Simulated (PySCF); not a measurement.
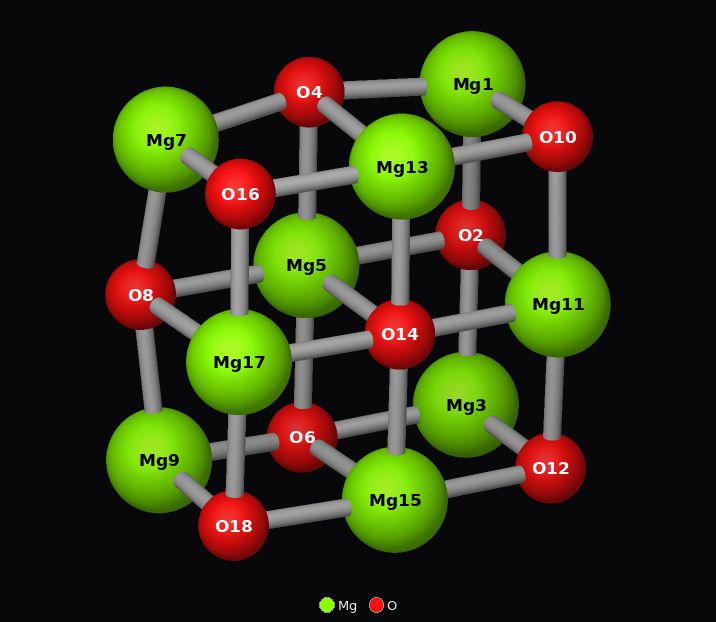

The geometry was computed by an optimisation with GFN1-xTB. No frequency run is at hand to confirm it as a minimum. Properties computed with delta-SCF UKS SCAN, pcX-2 on the ionised atom, pcseg-1 elsewhere, spin-free X2C (atomic blocks) (PySCF 2.14.0).

Give the core-electron binding energies (to vacuum) of O8 1s, O12 1s.

```csv
atom,level,binding energy (eV)
O8,1s,534.6
O12,1s,533.7
```

The geometry is semi-empirical. Around Mg such bond lengths and angles can be off by a tenth of an ångström or more and by several degrees, and values that hang on the shape move with them.

The PySCF run behind this (18 atoms in its input) took 40 s of wall time on one thread of Intel Xeon 6975P-C, with a peak memory of 0.63 GiB. The host was shared, so the time is rough.
